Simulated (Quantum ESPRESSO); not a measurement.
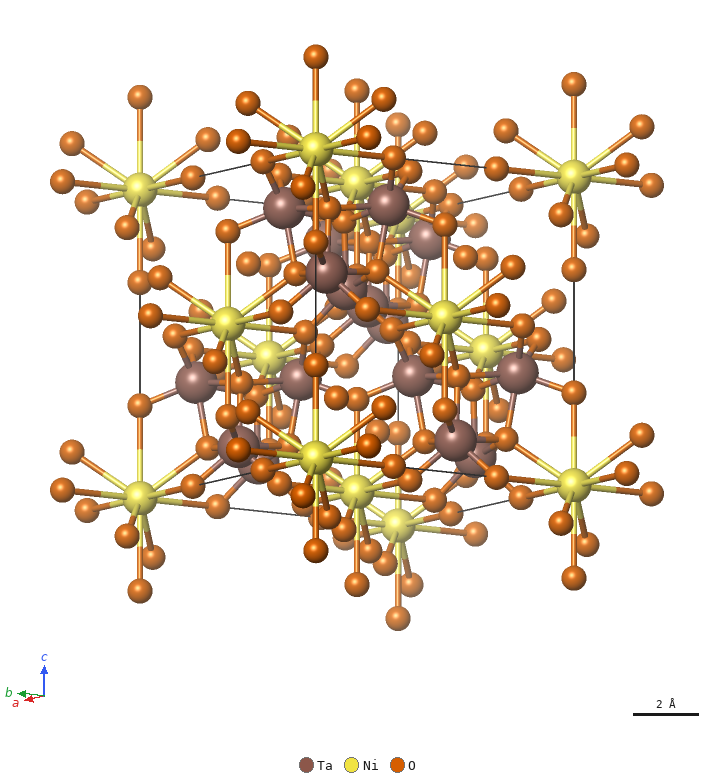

**Figure 1.** The structure as given in the input (ball-and-stick view of the cell 4 times as large as that of the calculation, set on its symmetry axes, seen at an oblique angle; bonded neighbours outside the cell are drawn too). An atom can appear more than once, as a periodic image.

**Band-structure run of Ta$_{4}$NiO$_{11}$ (part 1 of 4)**

The run: band-structure run of Ta$_{4}$NiO$_{11}$ (F-43m, 16 atoms in the cell). Method and program: Kohn-Sham DFT of a periodic cell, PBE, SSSP 1.3 efficiency PBE, spin-polarised (Quantum ESPRESSO 7.5).

The structure was built on a prototype by a generator; it need not be a known phase.

## Input file
```
&CONTROL
  calculation = 'scf'
  prefix = 'pwscf'
  outdir = './tmp'
  pseudo_dir = './pseudo'
  tprnfor = .true.
  tstress = .true.
  disk_io = 'low'
/
&SYSTEM
  ibrav = 0
  nat = 16
  ntyp = 3
  ecutwfc = 55
  ecutrho = 440
  nbnd = 89
  occupations = 'smearing'
  smearing = 'fd'
  degauss = 0.00367493
  nspin = 2
  starting_magnetization(1) = 0
  starting_magnetization(2) = 0.0556
  starting_magnetization(3) = 0
/
&ELECTRONS
  conv_thr = 3.2d-09
  electron_maxstep = 120
  mixing_beta = 0.3
/
ATOMIC_SPECIES
Ta   180.9479 Ta_pbe_v1.uspp.F.UPF
Ni    58.6934 ni_pbe_v1.4.uspp.F.UPF
O     15.9990 O.pbe-n-kjpaw_psl.0.1.UPF
CELL_PARAMETERS angstrom
   0.0000000000    4.8671500000    4.8671500000
   4.8671500000    0.0000000000    4.8671500000
   4.8671500000    4.8671500000    0.0000000000
ATOMIC_POSITIONS crystal
Ta     0.6300700000    0.1098000000    0.6300700000
Ta     0.6300700000    0.6300700000    0.6300700000
Ta     0.1098000000    0.6300700000    0.6300700000
Ta     0.6300700000    0.6300700000    0.1098000000
Ni     0.0000000000    0.0000000000    0.0000000000
O      0.2500000000    0.2500000000    0.2500000000
O      0.8434600000    0.4696200000    0.8434600000
O      0.8434600000    0.8434600000    0.8434600000
O      0.4696200000    0.8434600000    0.8434600000
O      0.8434600000    0.8434600000    0.4696200000
O      0.3002300000    0.6997700000    0.6997700000
O      0.6997700000    0.3002300000    0.3002300000
O      0.6997700000    0.6997700000    0.3002300000
O      0.3002300000    0.3002300000    0.6997700000
O      0.3002300000    0.6997700000    0.3002300000
O      0.6997700000    0.3002300000    0.6997700000
K_POINTS automatic
4 4 4 0 0 0
```

## File bands.in
```
&CONTROL
  calculation = 'bands'
  prefix = 'pwscf'
  outdir = './tmp'
  pseudo_dir = './pseudo'
  disk_io = 'low'
  verbosity = 'high'
/
&SYSTEM
  ibrav = 0
  nat = 16
  ntyp = 3
  ecutwfc = 55
  ecutrho = 440
  nbnd = 89
  occupations = 'smearing'
  smearing = 'fd'
  degauss = 0.00367493
  nspin = 2
  starting_magnetization(1) = 0
  starting_magnetization(2) = 0.0556
  starting_magnetization(3) = 0
/
&ELECTRONS
  conv_thr = 1d-08
  electron_maxstep = 120
  mixing_beta = 0.3
  diago_full_acc = .true.
/
ATOMIC_SPECIES
Ta   180.9479 Ta_pbe_v1.uspp.F.UPF
Ni    58.6934 ni_pbe_v1.4.uspp.F.UPF
O     15.9990 O.pbe-n-kjpaw_psl.0.1.UPF
CELL_PARAMETERS angstrom
   0.0000000000    4.8671500000    4.8671500000
   4.8671500000    0.0000000000    4.8671500000
   4.8671500000    4.8671500000    0.0000000000
ATOMIC_POSITIONS crystal
Ta     0.6300700000    0.1098000000    0.6300700000
Ta     0.6300700000    0.6300700000    0.6300700000
Ta     0.1098000000    0.6300700000    0.6300700000
Ta     0.6300700000    0.6300700000    0.1098000000
Ni     0.0000000000    0.0000000000    0.0000000000
O      0.2500000000    0.2500000000    0.2500000000
O      0.8434600000    0.4696200000    0.8434600000
O      0.8434600000    0.8434600000    0.8434600000
O      0.4696200000    0.8434600000    0.8434600000
O      0.8434600000    0.8434600000    0.4696200000
O      0.3002300000    0.6997700000    0.6997700000
O      0.6997700000    0.3002300000    0.3002300000
O      0.6997700000    0.6997700000    0.3002300000
O      0.3002300000    0.3002300000    0.6997700000
O      0.3002300000    0.6997700000    0.3002300000
O      0.6997700000    0.3002300000    0.6997700000
K_POINTS crystal
60
 0.0000000000  0.0000000000  0.0000000000 1
 0.0625000000  0.0000000000  0.0625000000 1
 0.1250000000  0.0000000000  0.1250000000 1
 0.1875000000  0.0000000000  0.1875000000 1
 0.2500000000  0.0000000000  0.2500000000 1
 0.3125000000  0.0000000000  0.3125000000 1
 0.3750000000  0.0000000000  0.3750000000 1
 0.4375000000  0.0000000000  0.4375000000 1
 0.5000000000  0.0000000000  0.5000000000 1
 0.5000000000  0.0625000000  0.5625000000 1
 0.5000000000  0.1250000000  0.6250000000 1
 0.5000000000  0.1875000000  0.6875000000 1
 0.5000000000  0.2500000000  0.7500000000 1
 0.4375000000  0.3125000000  0.7500000000 1
 0.3750000000  0.3750000000  0.7500000000 1
 0.3375000000  0.3375000000  0.6750000000 1
 0.3000000000  0.3000000000  0.6000000000 1
 0.2625000000  0.2625000000  0.5250000000 1
 0.2250000000  0.2250000000  0.4500000000 1
 0.1875000000  0.1875000000  0.3750000000 1
 0.1500000000  0.1500000000  0.3000000000 1
 0.1125000000  0.1125000000  0.2250000000 1
 0.0750000000  0.0750000000  0.1500000000 1
 0.0375000000  0.0375000000  0.0750000000 1
 0.0000000000  0.0000000000  0.0000000000 1
 0.0625000000  0.0625000000  0.0625000000 1
 0.1250000000  0.1250000000  0.1250000000 1
 0.1875000000  0.1875000000  0.1875000000 1
 0.2500000000  0.2500000000  0.2500000000 1
 0.3125000000  0.3125000000  0.3125000000 1
 0.3750000000  0.3750000000  0.3750000000 1
 0.4375000000  0.4375000000  0.4375000000 1
 0.5000000000  0.5000000000  0.5000000000 1
 0.5250000000  0.4500000000  0.5250000000 1
 0.5500000000  0.4000000000  0.5500000000 1
 0.5750000000  0.3500000000  0.5750000000 1
 0.6000000000  0.3000000000  0.6000000000 1
 0.6250000000  0.2500000000  0.6250000000 1
 0.5833333333  0.2500000000  0.6666666667 1
 0.5416666667  0.2500000000  0.7083333333 1
 0.5000000000  0.2500000000  0.7500000000 1
 0.5000000000  0.2857142857  0.7142857143 1
 0.5000000000  0.3214285714  0.6785714286 1
 0.5000000000  0.3571428571  0.6428571429 1
 0.5000000000  0.3928571429  0.6071428571 1
 0.5000000000  0.4285714286  0.5714285714 1
 0.5000000000  0.4642857143  0.5357142857 1
 0.5000000000  0.5000000000  0.5000000000 1
 0.4821428571  0.4821428571  0.5357142857 1
 0.4642857143  0.4642857143  0.5714285714 1
 0.4464285714  0.4464285714  0.6071428571 1
 0.4285714286  0.4285714286  0.6428571429 1
 0.4107142857  0.4107142857  0.6785714286 1
 0.3928571429  0.3928571429  0.7142857143 1
 0.3750000000  0.3750000000  0.7500000000 1
 0.6250000000  0.2500000000  0.6250000000 1
 0.5937500000  0.1875000000  0.5937500000 1
 0.5625000000  0.1250000000  0.5625000000 1
 0.5312500000  0.0625000000  0.5312500000 1
 0.5000000000  0.0000000000  0.5000000000 1
```

Hardware: 8 threads of Intel Xeon (Granite Rapids), 32 GiB of memory available, shared host.

Command:
```bash
OMP_NUM_THREADS=1 mpirun -n 8 pw.x -nk 2 -in pw.in > pw.out
OMP_NUM_THREADS=1 mpirun -n 8 pw.x -nk 8 -in bands.in > bands.out
```

## What the program printed
```
This program is part of the open-source Quantum ESPRESSO suite
     for quantum simulation of materials; please cite
         "P. Giannozzi et al., J. Phys.:Condens. Matter 21 395502 (2009);
         "P. Giannozzi et al., J. Phys.:Condens. Matter 29 465901 (2017);
         "P. Giannozzi et al., J. Chem. Phys. 152 154105 (2020);
          URL
     in publications or presentations arising from this work. More details at

     file O.pbe-n-kjpaw_psl.0.1.UPF: wavefunction(s)  2P renormalized
     Message from routine setup:
     using ibrav=0 with symmetry is DISCOURAGED, use correct ibrav instead

     K-points division:     npool     =       2
     Subspace diagonalization in iterative solution of the eigenvalue problem:
     a serial algorithm will be used

     --------------------
     sticks:   dense  smooth     PW     G-vecs:    dense   smooth      PW
     Min        1284     640    175                60711    21461    3095
     Max        1285     641    176                60714    21464    3098
     Sum        5137    2563    703               242849    85851   12387

     Using Slab Decomposition

     bravais-lattice index     =            0
     lattice parameter (alat)  =      13.0073  a.u.
     unit-cell volume          =    1556.1476 (a.u.)^3
     number of atoms/cell      =           16
     number of atomic types    =            3
     number of electrons       =       136.00
     number of Kohn-Sham states=           89
     kinetic-energy cutoff     =      55.0000  Ry
     charge density cutoff     =     440.0000  Ry
     scf convergence threshold =      3.2E-09
     mixing beta               =       0.3000
     number of iterations used =            8  plain     mixing
     Exchange-correlation= SLA  PW   PBX  PBC
                           (   1   4   3   4   0   0   0)

     celldm(1)=  13.007343  celldm(2)=   0.000000  celldm(3)=   0.000000
     celldm(4)=   0.000000  celldm(5)=   0.000000  celldm(6)=   0.000000

     crystal axes: (cart. coord. in units of alat)
               a(1) = (   0.000000   0.707107   0.707107 )
               a(2) = (   0.707107   0.000000   0.707107 )
               a(3) = (   0.707107   0.707107   0.000000 )

     reciprocal axes: (cart. coord. in units 2 pi/alat)
               b(1) = ( -0.707107  0.707107  0.707107 )
               b(2) = (  0.707107 -0.707107  0.707107 )
               b(3) = (  0.707107  0.707107 -0.707107 )

     PseudoPot. # 1 for Ta read from file:
     Ta_pbe_v1.uspp.F.UPF
     Pseudo is Ultrasoft + core correction, Zval = 13.0
     Generated by new atomic code, or converted to UPF format
     Using radial grid of  921 points,  7 beta functions with:
                l(1) =   0
                l(2) =   0
                l(3) =   1
                l(4) =   1
                l(5) =   2
                l(6) =   2
                l(7) =   3
     Q(r) pseudized with  6 coefficients,  rinner =    1.300   1.300   1.300
                                                       1.300   1.300   1.300
                                                       1.300

     PseudoPot. # 2 for Ni read from file:
     ni_pbe_v1.4.uspp.F.UPF
     Pseudo is Ultrasoft + core correction, Zval = 18.0
     Generated by new atomic code, or converted to UPF format
     Using radial grid of  865 points,  6 beta functions with:
                l(1) =   0
                l(2) =   0
                l(3) =   1
                l(4) =   1
                l(5) =   2
                l(6) =   2
     Q(r) pseudized with 10 coefficients,  rinner =    0.980   0.980   0.980
                                                       0.980   0.980

     PseudoPot. # 3 for O  read from file:
     O.pbe-n-kjpaw_psl.0.1.UPF
     Pseudo is Projector augmented-wave + core cor, Zval =  6.0
     Generated using "atomic" code by A. Dal Corso  v.5.0.99 svn rev. 10869
     Shape of augmentation charge: BESSEL
     Using radial grid of 1095 points,  4 beta functions with:
                l(1) =   0
                l(2) =   0
                l(3) =   1
                l(4) =   1
     Q(r) pseudized with 0 coefficients

     atomic species   valence    mass     pseudopotential
     Ta               13.00   180.94790     Ta( 1.00)
     Ni               18.00    58.69340     Ni( 1.00)
     O                 6.00    15.99900     O ( 1.00)

     Starting magnetic structure
     atomic species   magnetization
     Ta              0.000
     Ni              0.056
     O               0.000

      6 Sym. Ops. (no inversion) found

   Cartesian axes

     site n.     atom                  positions (alat units)
         1        Ta     tau(   1) = (   0.5231671   0.8910535   0.5231671  )
         2        Ta     tau(   2) = (   0.8910535   0.8910535   0.8910535  )
         3        Ta     tau(   3) = (   0.8910535   0.5231671   0.5231671  )
         4        Ta     tau(   4) = (   0.5231671   0.5231671   0.8910535  )
         5        Ni     tau(   5) = (   0.0000000   0.0000000   0.0000000  )
         6        O      tau(   6) = (   0.3535534   0.3535534   0.3535534  )
         7        O      tau(   7) = (   0.9284878   1.1928326   0.9284878  )
         8        O      tau(   8) = (   1.1928326   1.1928326   1.1928326  )
         9        O      tau(   9) = (   1.1928326   0.9284878   0.9284878  )
        10        O      tau(  10) = (   0.9284878   0.9284878   1.1928326  )
        11        O      tau(  11) = (   0.9896242   0.7071068   0.7071068  )
        12        O      tau(  12) = (   0.4245893   0.7071068   0.7071068  )
        13        O      tau(  13) = (   0.7071068   0.7071068   0.9896242  )
        14        O      tau(  14) = (   0.7071068   0.7071068   0.4245893  )
        15        O      tau(  15) = (   0.7071068   0.4245893   0.7071068  )
        16        O      tau(  16) = (   0.7071068   0.9896242   0.7071068  )

     number of k points=    13  Fermi-Dirac smearing, width (Ry)=  0.0037
                       cart. coord. in units 2pi/alat
        k(    1) = (   0.0000000   0.0000000   0.0000000), wk =   0.0156250
        k(    2) = (   0.1767767   0.1767767  -0.1767767), wk =   0.0937500
        k(    3) = (  -0.3535534  -0.3535534   0.3535534), wk =   0.0468750
        k(    4) = (   0.3535534   0.0000000   0.0000000), wk =   0.0937500
        k(    5) = (  -0.1767767  -0.5303301   0.5303301), wk =   0.1875000
        k(    6) = (   0.0000000  -0.3535534   0.3535534), wk =   0.0937500
        k(    7) = (  -0.7071068   0.0000000   0.0000000), wk =   0.0468750
        k(    8) = (  -0.7071068   0.3535534   0.0000000), wk =   0.0937500
        k(    9) = (   0.1767767   0.1767767   0.1767767), wk =   0.0312500
        k(   10) = (  -0.3535534  -0.3535534  -0.3535534), wk =   0.0156250
        k(   11) = (   0.5303301  -0.1767767   0.5303301), wk =   0.0937500
        k(   12) = (  -0.5303301  -0.5303301  -0.1767767), wk =   0.0937500
        k(   13) = (   0.3535534   0.0000000   0.3535534), wk =   0.0937500

     Dense  grid:   242849 G-vectors     FFT dimensions: (  90,  90,  90)

     Smooth grid:    85851 G-vectors     FFT dimensions: (  64,  64,  64)

     Check: negative core charge=   -0.000002
     Generating pointlists ...
     new r_m :   0.1147 (alat units)  1.4926 (a.u.) for type    1
     new r_m :   0.1582 (alat units)  2.0574 (a.u.) for type    2
     new r_m :   0.1147 (alat units)  1.4926 (a.u.) for type    3

     Initial potential from superposition of free atoms

     starting charge     133.9955, renormalised to     136.0000

     negative rho (up, down):  1.929E-01 1.929E-01
     Starting wfcs are  109 randomized atomic wfcs
     Checking if some PAW data can be deallocated...

     Self-consistent Calculation

     iteration #  1     ecut=    55.00 Ry     beta= 0.30
     Davidson diagonalization with overlap
     ethr =  1.00E-02,  avg # of iterations =  2.0

     negative rho (up, down):  1.944E-01 1.944E-01

     total energy              =   -1368.15818599 Ry
     estimated scf accuracy    <       9.06462920 Ry

     total magnetization       =    -0.01 Bohr mag/cell
     absolute magnetization    =     0.11 Bohr mag/cell

     iteration #  2     ecut=    55.00 Ry     beta= 0.30
     Davidson diagonalization with overlap
     ethr =  6.67E-03,  avg # of iterations =  2.0

     negative rho (up, down):  1.948E-01 1.948E-01

     total energy              =   -1364.18272998 Ry
     estimated scf accuracy    <      59.30648727 Ry

     total magnetization       =     0.05 Bohr mag/cell
     absolute magnetization    =     0.07 Bohr mag/cell

     iteration #  3     ecut=    55.00 Ry     beta= 0.30
     Davidson diagonalization with overlap
     ethr =  6.67E-03,  avg # of iterations =  2.0

     negative rho (up, down):  1.964E-01 1.964E-01

     total energy              =   -1370.32094647 Ry
     estimated scf accuracy    <       3.79872781 Ry

     total magnetization       =    -0.13 Bohr mag/cell
     absolute magnetization    =     0.23 Bohr mag/cell

     iteration #  4     ecut=    55.00 Ry     beta= 0.30
     Davidson diagonalization with overlap
     ethr =  2.79E-03,  avg # of iterations =  1.0

     negative rho (up, down):  1.980E-01 1.979E-01

     total energy              =   -1370.01136113 Ry
     estimated scf accuracy    <       2.72960146 Ry

     total magnetization       =    -0.55 Bohr mag/cell
     absolute magnetization    =     0.63 Bohr mag/cell

     iteration #  5     ecut=    55.00 Ry     beta= 0.30
     Davidson diagonalization with overlap
     ethr =  2.01E-03,  avg # of iterations =  1.0

     negative rho (up, down):  1.984E-01 1.984E-01

     total energy              =   -1369.97819132 Ry
     estimated scf accuracy    <       1.67020883 Ry

     total magnetization       =    -1.85 Bohr mag/cell
     absolute magnetization    =     1.91 Bohr mag/cell

     iteration #  6     ecut=    55.00 Ry     beta= 0.30
     Davidson diagonalization with overlap
     ethr =  1.23E-03,  avg # of iterations =  1.0
```
